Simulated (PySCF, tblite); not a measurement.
# C5H10BrNSi: geometry, infrared bands and NMR shifts

Wanted: the infrared bands and NMR shifts of C5H10BrNSi (`CC(C)(CBr)[SiH2]C#N`), by calculation.

Programs: tblite 0.8.0 and PySCF 2.14.0, with density-fitted response routines of our own. Each step states its level of theory. These are calculated values for one molecule in the gas phase, unless marked as measured. Atoms count from 0, in the outputs and in this text.

## (1) The molecule as given

18 atoms, charge 0, multiplicity 1; geometry from: force field or distance geometry start.

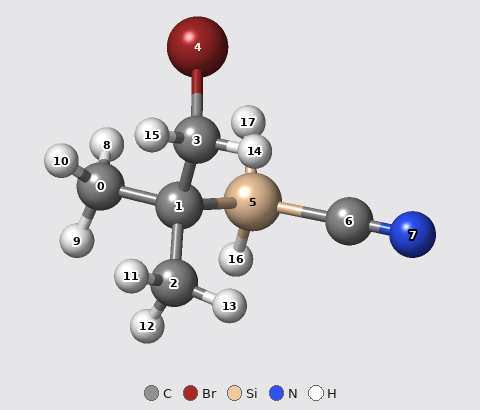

As it starts; carbon grey, bromine red, silicon light orange, nitrogen blue, hydrogen white, atoms numbered.

## (2) Relaxing the molecule with GFN2-xTB

The job: settings as JSON, then the geometry in Å.

```
{"job": {"kind": "relax", "xc": "GFN2-xTB", "basis": "xTB"}, "charge": 0, "multiplicity": 1}
C     -1.370700    -0.644600    -0.816100
C     -0.297600     0.066800     0.000700
C     -0.859900     0.388000     1.366300
C      0.052100     1.305800    -0.801000
Br     0.687200     0.697100    -2.505400
Si     1.215600    -0.994100     0.044100
C      2.577900    -0.205800     0.959100
N      3.470400     0.289900     1.563900
H     -0.906000    -1.260600    -1.629200
H     -1.889200    -1.354300    -0.135900
H     -2.076300     0.088100    -1.281700
H     -1.714300     1.093700     1.206000
H     -1.332000    -0.523200     1.806400
H     -0.123200     0.763500     2.079400
H      0.859400     1.824100    -0.240600
H     -0.832000     1.942100    -0.948000
H      0.929400    -2.270100     0.696700
H      1.600300    -1.200200    -1.376300
```

Started as:

```
$ OMP_NUM_THREADS=1 python probes_run.py task.json out
```

One launch serves the whole session: the jobs run in the order shown.

Standard output:

```text
step      E/eV     max force
  0    -665.53677    5.505
  1    -665.02825   19.040
  2    -665.92838    1.511
  3    -666.01200    1.289
  4    -666.21235    0.940
  5    -666.26261    0.746
  6    -666.30291    0.332
  7    -666.31994    0.284
  8    -666.33503    0.395
  9    -666.34782    0.365
 10    -666.36163    0.384
 11    -666.37340    0.259
 12    -666.38229    0.236
 13    -666.38916    0.178
 14    -666.39563    0.217
 15    -666.40203    0.190
 16    -666.40701    0.172
 17    -666.40999    0.118
 18    -666.41223    0.114
 19    -666.41461    0.127
 20    -666.41726    0.147
 21    -666.42007    0.125
 22    -666.42292    0.157
 23    -666.42595    0.164
 24    -666.42920    0.184
 25    -666.43244    0.164
 26    -666.43544    0.115
 27    -666.43823    0.125
 28    -666.44072    0.125
 29    -666.44283    0.127
 30    -666.44486    0.107
 31    -666.44711    0.141
 32    -666.44965    0.140
 33    -666.45216    0.124
 34    -666.45411    0.104
 35    -666.45536    0.078
 36    -666.45616    0.064
 37    -666.45670    0.074
 38    -666.45715    0.066
 39    -666.45762    0.049
 40    -666.45811    0.050
 41    -666.45849    0.084
 42    -666.45880    0.061
 43    -666.45911    0.046
 44    -666.45949    0.049
 45    -666.46001    0.050
 46    -666.46045    0.043
 47    -666.46073    0.037
 48    -666.46094    0.042
 49    -666.46117    0.054
 50    -666.46140    0.046
 51    -666.46154    0.021
 52    -666.46162    0.019
 53    -666.46169    0.030
 54    -666.46179    0.041
 55    -666.46189    0.039
 56    -666.46199    0.026
 57    -666.46208    0.020
 58    -666.46217    0.025
 59    -666.46228    0.027
 60    -666.46238    0.025
 61    -666.46246    0.024
 62    -666.46254    0.025
 63    -666.46266    0.026
 64    -666.46280    0.031
 65    -666.46293    0.028
 66    -666.46301    0.025
 67    -666.46308    0.033
 68    -666.46316    0.035
 69    -666.46328    0.029
 70    -666.46341    0.025
 71    -666.46354    0.025
 72    -666.46367    0.024
 73    -666.46380    0.031
 74    -666.46393    0.033
 75    -666.46402    0.022
 76    -666.46407    0.016
 77    -666.46411    0.015
 78    -666.46415    0.021
 79    -666.46419    0.020
 80    -666.46424    0.018
 81    -666.46427    0.014
 82    -666.46430    0.011
 83    -666.46431    0.009
```

Step by step: (not every step is listed) (the energy doesn't fall at every step)

```tsv
step	energy from step 0 (eV)	largest force (eV/Å)
0	0.0000	5.5046
1	0.5085	19.0396
2	-0.3916	1.5114
3	-0.4752	1.2893
4	-0.6756	0.9404
5	-0.7258	0.7456
6	-0.7661	0.3315
7	-0.7832	0.2835
8	-0.7983	0.3952
15	-0.8653	0.1897
22	-0.8861	0.1566
29	-0.9061	0.1268
36	-0.9194	0.0639
43	-0.9223	0.0458
50	-0.9246	0.0464
57	-0.9253	0.0198
64	-0.9260	0.0314
71	-0.9268	0.0255
78	-0.9274	0.0211
79	-0.9274	0.0198
80	-0.9275	0.0182
81	-0.9275	0.0145
82	-0.9275	0.0108
83	-0.9275	0.0093
```

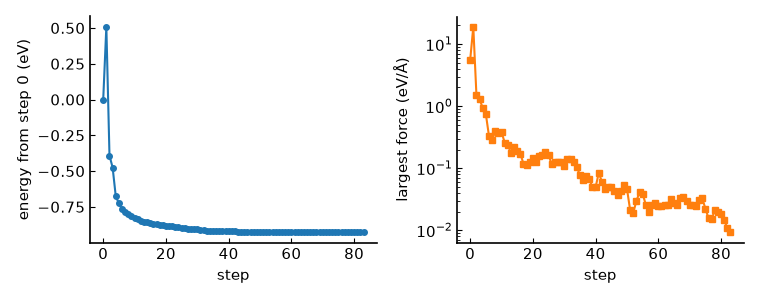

Energy and largest force along the relaxation.

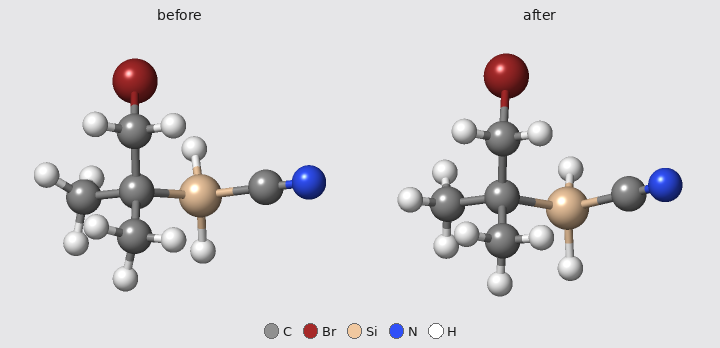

The geometry before (left) and after (right).

Close pairs (by a distance rule), those that changed most:

```tsv
bond	before (Å)	after (Å)	change (Å)
C1–Si5	1.849	1.925	+0.077
Si5–C6	1.821	1.869	+0.048
C6–N7	1.187	1.146	-0.041
C3–Br4	1.918	1.951	+0.033
C0–H8	1.121	1.089	-0.032
C2–H11	1.120	1.090	-0.029
C2–H12	1.117	1.088	-0.029
C0–H10	1.119	1.091	-0.028
```

The end geometry stands in the next job.

## (3) Harmonic vibrations with GFN2-xTB

The job: settings as JSON, then the geometry in Å.

```
{"job": {"kind": "ir", "xc": "GFN2-xTB", "basis": "xTB"}, "charge": 0, "multiplicity": 1}
C     -1.432802    -0.673981    -0.860912
C     -0.303606     0.005100    -0.087788
C     -0.807149     0.382188     1.311066
C      0.083219     1.310259    -0.772344
Br     0.845010     1.049747    -2.549795
Si     1.199615    -1.187867     0.065762
C      2.491755    -0.160263     0.941426
N      3.251990     0.501763     1.485430
H     -1.124133    -0.915583    -1.876481
H     -1.730903    -1.597859    -0.369204
H     -2.307131    -0.024108    -0.916482
H     -1.640711     1.081816     1.243262
H     -1.153373    -0.501159     1.843309
H     -0.019106     0.849272     1.900062
H      0.841744     1.849440    -0.204071
H     -0.786348     1.954884    -0.915443
H      0.839425    -2.286593     0.963121
H      1.743745    -1.630737    -1.212575
```

Standard output:

```text
mode    cm-1     km/mol
  1      22.6      2.52
  2      80.7      5.15
  3     103.8     10.78
  4     145.1      4.98
  5     211.9      0.13
  6     235.3      0.38
  7     250.7      0.34
  8     264.3      5.70
  9     273.4      0.68
 10     307.5      3.26
 11     319.4      0.97
 12     383.9      7.56
 13     405.7      0.59
 14     509.8    113.31
 15     555.8      6.22
 16     582.4     11.31
 17     618.6     11.66
 18     665.6      5.14
 19     711.5    253.12
 20     767.7    176.91
 21     864.7      5.80
 22     923.3     10.21
 23     972.2      1.58
 24     982.1     12.90
 25    1024.5      2.69
 26    1114.0      0.95
 27    1165.6      4.18
 28    1213.3      0.31
 29    1247.7      1.53
 30    1266.5     49.14
 31    1417.8      7.75
 32    1431.3     12.56
 33    1450.3      1.70
 34    1495.7      1.99
 35    1501.8      1.76
 36    1509.2      5.92
 37    1511.0      5.24
 38    2275.9    342.16
 39    2324.5    211.57
 40    2353.8     21.38
 41    2964.2     11.31
 42    2986.3      8.57
 43    2995.3      6.33
 44    3000.1     62.66
 45    3018.4     20.44
 46    3023.6     33.37
 47    3030.9     21.31
 48    3032.9     29.53
```

The strongest bands and the atoms that carry them (share of the mass-weighted mode):

```tsv
cm⁻¹	km/mol	atoms
510	113.3	H16 32 %, H17 28 %, Si5 16 %, C6 14 %
712	253.1	Si5 32 %, H16 29 %, H17 25 %
768	176.9	H17 52 %, H16 43 %
1266	49.1	H15 38 %, H14 37 %, C3 11 %
2276	342.2	H16 97 %
2324	211.6	H17 97 %
3000	62.7	H11 70 %, H10 18 %
3024	33.4	H8 50 %, H9 32 %
```

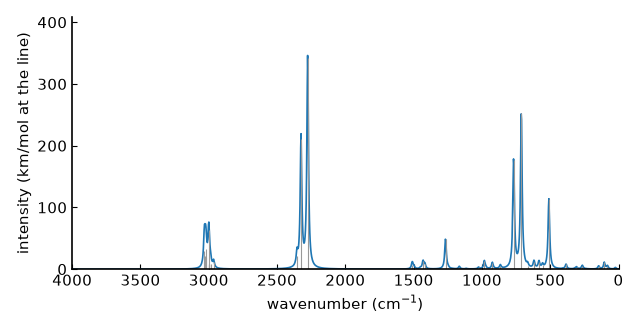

The infrared spectrum from these modes, unscaled. Lines are broadened to a width of 14 cm⁻¹ (Lorentzian).

## (4) Shielding tensors: PBE0/pcSseg-1

The job, as its differences from that of step 3:

```diff
@@ -1,2 +1,2 @@
-{"job": {"kind": "ir", "xc": "GFN2-xTB", "basis": "xTB"}, "charge": 0, "multiplicity": 1}
+{"job": {"kind": "nmr", "xc": "PBE0", "basis": "pcSseg-1"}, "charge": 0, "multiplicity": 1}
 C     -1.432802    -0.673981    -0.860912
```

Level: GIAO PBE0/pcSseg-1 NMR shielding, non-relativistic, gas phase.

Standard output:

```text
coarse grid: 69488 points
cycle   1  E = -3113.8463228894  dE = -5.462e-01  |g| = 8.067e-01  |ddm| = 3.857e+00
cycle   2  E = -3113.7598032501  dE =  8.652e-02  |g| = 8.448e-01  |ddm| = 8.880e-01
cycle   3  E = -3113.8598842545  dE = -1.001e-01  |g| = 4.763e-01  |ddm| = 7.451e-01
cycle   4  E = -3113.9068203524  dE = -4.694e-02  |g| = 8.315e-02  |ddm| = 2.696e-01
cycle   5  E = -3113.9081872128  dE = -1.367e-03  |g| = 2.122e-02  |ddm| = 8.497e-02
cycle   6  E = -3113.9082978348  dE = -1.106e-04  |g| = 5.799e-03  |ddm| = 2.762e-02
cycle   7  E = -3113.9083057578  dE = -7.923e-06  |g| = 1.865e-03  |ddm| = 6.910e-03
final grid: 145752 points
cycle   8  E = -3113.9083947569  dE =  7.966e-07  |g| = 2.665e-03  |ddm| = 5.136e-03
cycle   9  E = -3113.9083923785  dE =  2.378e-06  |g| = 4.070e-03  |ddm| = 6.072e-03
cycle  10  E = -3113.9083964508  dE = -4.072e-06  |g| = 3.862e-04  |ddm| = 3.795e-03
cycle  11  E = -3113.9083964834  dE = -3.260e-08  |g| = 9.666e-05  |ddm| = 2.979e-04
cycle  12  E = -3113.9083964856  dE = -2.168e-09  |g| = 1.560e-05  |ddm| = 8.460e-05
cycle  13  E = -3113.9083964857  dE = -4.366e-11  |g| = 2.295e-06  |ddm| = 1.181e-05
converged SCF energy = -3113.9083964857

GIAO shielding tensors (ppm)
atom      isotropic    diamagn.    paramagn.     s11        s22        s33       span
  0 C      162.474     247.163     -84.688    147.113    153.435    186.875     39.763
  1 C      155.530     248.990     -93.460    141.241    153.781    171.569     30.327
  2 C      160.170     248.672     -88.502    145.561    146.549    188.399     42.838
  3 C      131.193     247.150    -115.957     94.320    138.863    160.396     66.076
  4 Br    2344.470    3123.967    -779.497   1906.941   2179.795   2946.673   1039.731
  5 Si     406.574     879.861    -473.288    372.744    388.960    458.018     85.274
  6 C       63.187     263.534    -200.347    -51.333    -46.325    287.220    338.553
  7 N      -98.208     337.719    -435.927   -299.541   -296.863    301.782    601.323
  8 H       29.628      30.274      -0.645     23.802     30.632     34.451     10.649
  9 H       30.732      30.694       0.038     26.088     28.312     37.794     11.706
 10 H       30.870      30.743       0.127     27.275     27.567     37.767     10.492
 11 H       30.837      31.423      -0.585     26.723     28.336     37.453     10.731
 12 H       30.414      31.359      -0.945     26.193     27.295     37.754     11.560
 13 H       30.105      32.148      -2.042     25.165     28.893     36.258     11.093
 14 H       27.646      31.938      -4.293     21.856     27.957     33.124     11.267
 15 H       28.427      31.133      -2.706     21.397     29.016     34.867     13.470
 16 H       27.709      29.067      -1.358     24.120     25.745     33.260      9.140
 17 H       26.789      28.340      -1.551     22.750     26.687     30.931      8.181
```

Run time: 54 s. Hardware: 1 thread of Arm Neoverse V1, shared host; peak memory 0.97 GiB.

Shifts follow as δ = σ(reference) − σ, with reference shieldings (ppm) from runs at the same level and on the same kind of geometry: 1H TMS 31.72, 13C TMS 186.9, 29Si TMS 349.2, 15N NH3 267.7, 79Br HBr 2622. The references are single molecules in the gas phase, so shifts against H2O, NH3, PH3, H3PO4 or CFCl3 are not on the usual liquid scales and can be off by tens of ppm. Atoms listed in one row are averaged.

```tsv
atoms	environment	σ (ppm)	δ (ppm)	δ scaled to CDCl3
C6	nitrile carbon	63.2	123.7	118.9
C3	sp3 CH2 bonded to Br	131.2	55.7	37.6
C1	fully substituted sp3 carbon bonded to Si	155.5	31.4	28.7
C0, C2	methyl carbon	161.3	25.6	23.1
H16, H17	hydrogen on a silicon bonded to 2 C	27.25	4.47	–
H14, H15	hydrogen on an sp3 CH2 bonded to Br	28.04	3.68	3.58
H8, H9, H10, H11, H12, H13	hydrogen on a methyl carbon	30.43	1.29	1.32
Br4	bromine bonded to C	2344	278	–
Si5	silicon bonded to 2 C, 2 H	406.6	-57.4	–
N7	nitrile nitrogen	-98.2	365.9	–
```

The scaled column applies a straight-line fit of computed shieldings to shifts measured in CDCl3, with any fitted terms for Cl, Br or S neighbours (root-mean-square error 0.16 ppm for H, 1.9 ppm for C).

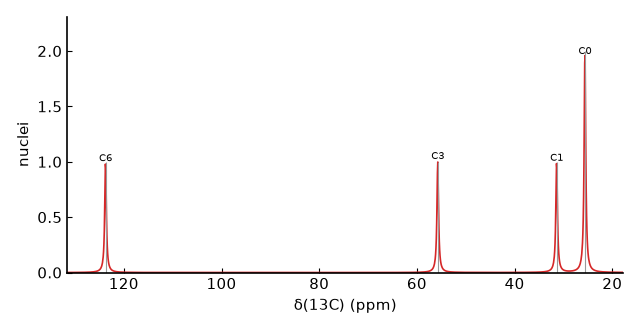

13C lines at the computed shifts, without couplings. Lines are broadened to a width of 0.39 ppm (Lorentzian).

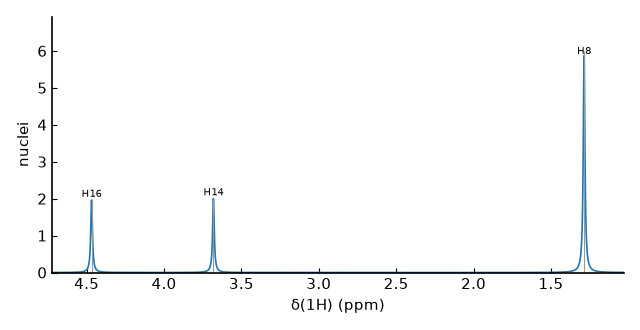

1H lines at the computed shifts, without couplings. Lines are broadened to a width of 0.01 ppm (Lorentzian).

Charges from the same density, by scheme (e):

```tsv
atoms	Mulliken	IAO	Hirshfeld	ESP fit
C0, C2	-0.16	-0.42	-0.12	-0.52
C1	-0.78	-0.20	-0.06	0.42
C3	-0.09	-0.28	-0.05	-0.93
Br4	-0.17	-0.07	-0.02	-0.03
Si5	0.73	0.73	0.37	0.30
C6	-0.20	-0.15	-0.03	0.18
N7	-0.21	-0.20	-0.20	-0.39
```

Hirshfeld charges:

C0 -0.12; C1 -0.06; C2 -0.11; C3 -0.05; Br4 -0.02; Si5 0.37; C6 -0.03; N7 -0.20; H8 0.03; H9 0.04; H10 0.04; H11 0.05; H12 0.05; H13 0.04; H14 0.04; H15 0.05; H16 -0.06; H17 -0.06

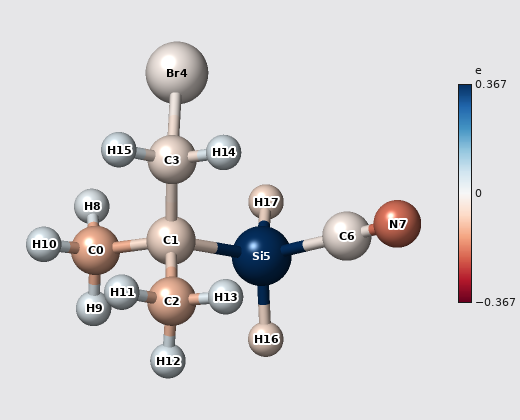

Hirshfeld charges, as colours on the atoms.

Mayer bond orders: C0–C1 1.01, C1–C2 1.00, C1–C3 0.98, C3–Br4 1.00, C1–Si5 0.85, Si5–C6 0.81, C6–N7 2.92.

## (5) Summary of results

```
                                                               quantity                        value
                              strongest single infrared mode (GFN2-xTB)        2276 cm⁻¹, 342 km/mol
                                           zero-point energy (GFN2-xTB)                85.1 kcal/mol
13C shifts against TMS (PBE0/pcSseg-1, means over atoms taken as alike)  123.7, 55.7, 31.4, 25.6 ppm
 1H shifts against TMS (PBE0/pcSseg-1, means over atoms taken as alike)         4.47, 3.68, 1.29 ppm
                                79Br shifts against HBr (PBE0/pcSseg-1)                      278 ppm
                                29Si shifts against TMS (PBE0/pcSseg-1)                    -57.4 ppm
                                 15N shifts against NH3 (PBE0/pcSseg-1)                    365.9 ppm
```

**Reading.** Over 83 steps the energy fell by 0.928 eV; of the close pairs, C1–Si5 changed most, 1.849 to 1.925 Å. No mode is imaginary among the 48: a minimum at this level. The strongest single mode, at 2276 cm⁻¹, moves mainly H16. GFN2-xTB is a fitted tight-binding method: band positions and strengths are rough. Its intensities can rank the bands wrongly. C3 stands next to heavy halogen, whose spin-orbit shielding this run leaves out, so the computed shift lies too far downfield, most of all for carbon beside Br or I. C6 (nitrile carbon) lies farthest downfield among carbon, at 123.7 ppm; this is the usual window of a C≡N carbon, which has no attached hydrogen. At PBE0/pcSseg-1: Shielding is most anisotropic at Br4 (span 1040 ppm, paramagnetic term -779 ppm). Spin-orbit coupling is left out, which matters for shieldings and couplings at and beside the heavy atoms.
